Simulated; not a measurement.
**Ho⁶⁺ in [Kr] 4d10 4f8.75 5s2 5p4.25: an all-electron calculation**

Wanted: eigenvalues, radial structure and energy terms of the holmium ion Ho6+.

The numbers are computed with a radial shooting solver on a logarithmic mesh, Libxc functionals (scalar-relativistic Kohn-Sham, B86b exchange with PBE correlation, spin-polarised, spherical densities, finite nucleus; open shells are filled with parallel spins first), except any that are marked as measured or tabulated.

### Step 1. Starting point

```
element            : holmium (Z = 67)
charge             : +6
electrons          : 61
configuration      : [Kr] 4d10 4f8.75 5s2 5p4.25
nuclear rms radius : 5.2022 fm
```

In the logs a row gives level, spin channel, occupation and eigenvalue; Etot, Ekin, Encl (electron-nucleus), Eh (Hartree) and Exc are energies, all in hartree; err is the last residual, it the number of iterations.

### Step 2. The run

Input:

```text
Z 67
configuration [Kr] 4d10 4f8.75 5s2 5p4.25
relativity scalar-relativistic
functional b86_mgc,pbe
spin polarised
nucleus finite rms 5.2022 fm
c 137.035999084
```

Run with:

```sh
$ python run_ks.py task.json out
```

All runs below come from this command, one after another.

What it wrote:

```text
1s      1   1.0000       -2042.70046844
2s      1   1.0000        -344.52099270
2p      1   3.0000        -305.62910556
3s      1   1.0000         -79.67211378
3p      1   3.0000         -67.78364866
3d      1   5.0000         -52.67897155
4s      1   1.0000         -18.53630599
4p      1   3.0000         -14.60856442
4d      1   5.0000          -9.29706370
4f      1   7.0000          -3.45604279
5s      1   1.0000          -4.85956195
5p      1   3.0000          -3.80850679
1s      2   1.0000       -2042.69456697
2s      2   1.0000        -344.51606147
2p      2   3.0000        -305.62275788
3s      2   1.0000         -79.57801130
3p      2   3.0000         -67.68911741
3d      2   5.0000         -52.60585694
4s      2   1.0000         -18.33557497
4p      2   3.0000         -14.41067615
4d      2   5.0000          -9.10031260
4f      2   1.7500          -3.25949842
5s      2   1.0000          -4.69909724
5p      2   1.2500          -3.66599667
Etot -12607.054670893192
Ekin 13633.02327420443
Encl -30689.115196950625
Eh 4717.39696823769
Exc -268.3597163846905
err 5.819597799048476e-09
it 15
```

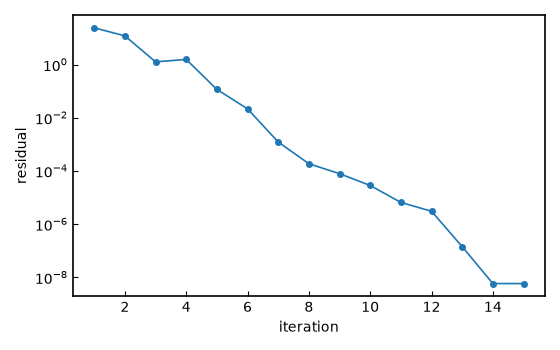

Residual of the self-consistent cycle.

### Step 3. Orbitals and density

From the orbitals of this run (lengths in bohr):

| level | occupation | energy (eV) | <r> | outermost maximum (interpolated) | 90 % within | nodes |
| --- | --- | --- | --- | --- | --- | --- |
| 1s up | 1 | -55585 | 0.02074 | 0.0131 | 0.0376 | 0 |
| 1s down | 1 | -55585 | 0.02074 | 0.0131 | 0.0376 | 0 |
| 2s up | 1 | -9374.9 | 0.08810 | 0.0746 | 0.136 | 1 |
| 2s down | 1 | -9374.8 | 0.08810 | 0.0746 | 0.136 | 1 |
| 2p up | 3 | -8316.6 | 0.07806 | 0.0606 | 0.127 | 0 |
| 2p down | 3 | -8316.4 | 0.07806 | 0.0606 | 0.127 | 0 |
| 3s up | 1 | -2168.0 | 0.2299 | 0.211 | 0.337 | 2 |
| 3s down | 1 | -2165.4 | 0.2298 | 0.211 | 0.337 | 2 |
| 3p up | 3 | -1844.5 | 0.2290 | 0.208 | 0.342 | 1 |
| 3p down | 3 | -1841.9 | 0.2288 | 0.208 | 0.342 | 1 |
| 3d up | 5 | -1433.5 | 0.2080 | 0.170 | 0.324 | 0 |
| 3d down | 5 | -1431.5 | 0.2077 | 0.170 | 0.323 | 0 |
| 4s up | 1 | -504.40 | 0.5174 | 0.483 | 0.743 | 3 |
| 4s down | 1 | -498.94 | 0.5175 | 0.483 | 0.743 | 3 |
| 4p up | 3 | -397.52 | 0.5477 | 0.505 | 0.796 | 2 |
| 4p down | 3 | -392.13 | 0.5478 | 0.505 | 0.796 | 2 |
| 4d up | 5 | -252.99 | 0.5903 | 0.521 | 0.885 | 1 |
| 4d down | 5 | -247.63 | 0.5906 | 0.521 | 0.885 | 1 |
| 5s up | 1 | -132.24 | 1.187 | 1.10 | 1.69 | 4 |
| 5s down | 1 | -127.87 | 1.197 | 1.10 | 1.70 | 4 |
| 5p up | 3 | -103.63 | 1.332 | 1.22 | 1.91 | 3 |
| 5p down | 1.25 | -99.757 | 1.349 | 1.22 | 1.94 | 3 |
| 4f up | 7 | -94.044 | 0.7156 | 0.511 | 1.18 | 0 |
| 4f down | 1.75 | -88.695 | 0.7224 | 0.513 | 1.20 | 0 |

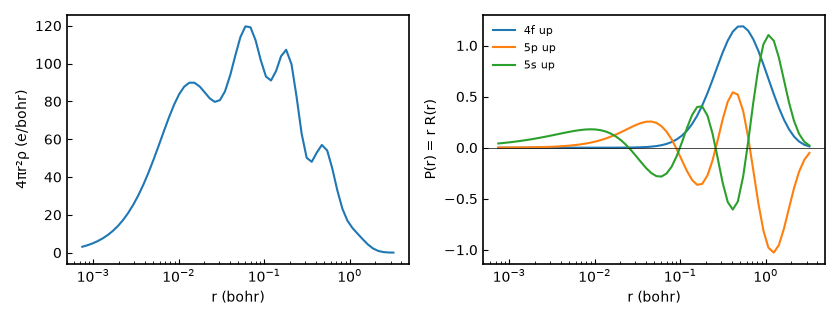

Radial density (left) and radial functions of outer levels (right).

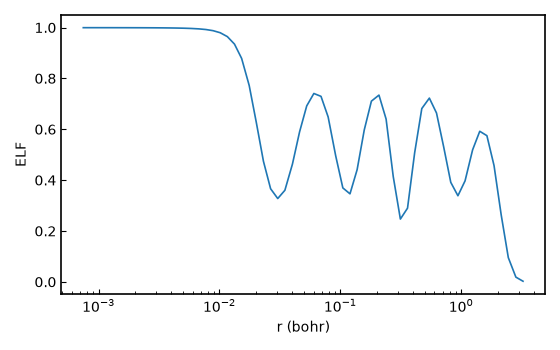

Electron localisation function against radius.

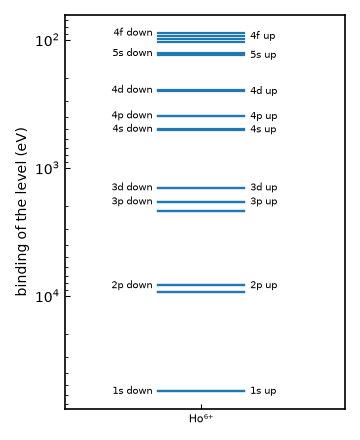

Level scheme on a logarithmic scale; filled levels blue, empty ones red.

Slater integrals of the outer shells (eV):

| integral | shells | value |
| --- | --- | --- |
| F0 | 4f, 4f | 34.951 |
| F2 | 4f, 4f | 16.872 |
| F4 | 4f, 4f | 10.636 |
| F6 | 4f, 4f | 7.666 |
| F0 | 4f, 5p | 22.034 |
| F2 | 4f, 5p | 7.612 |
| G2 | 4f, 5p | 3.561 |
| G4 | 4f, 5p | 2.871 |
| F0 | 4f, 5s | 24.140 |
| G3 | 4f, 5s | 4.173 |

X-ray form factor f at sin θ/λ (1/Å): 0.05: 60.54, 0.15: 57.19, 0.25: 51.75, 0.4: 43.00, 0.6: 33.65, 1: 22.19, 1.5: 15.86.

### Step 4. Results

| quantity | value |
| --- | --- |
| total energy | -12607.0547 hartree |
| exchange-correlation share of it | 2.13 % |
| −T/E | 1.0814 |
| highest occupied level | 4f down, -88.695 eV |
| most extended occupied level | 5p down, <r> = 1.35 bohr |
| radius at density 0.001 e/bohr³ | 2.77 bohr |
| maxima of the radial density | 4 |

5 principal shells are occupied and 4 maxima appear in the radial density; where shells overlap, one shows as a shoulder or not at all. −T/E is 1.081: with relativity the kinetic term as defined here no longer equals −E. This is not the tabulated ground configuration, so its levels and sizes aren't those of the ground state, and no measured value stands beside it.

Time and hardware: the run behind this took 0.33 s on one thread (processor not recorded).
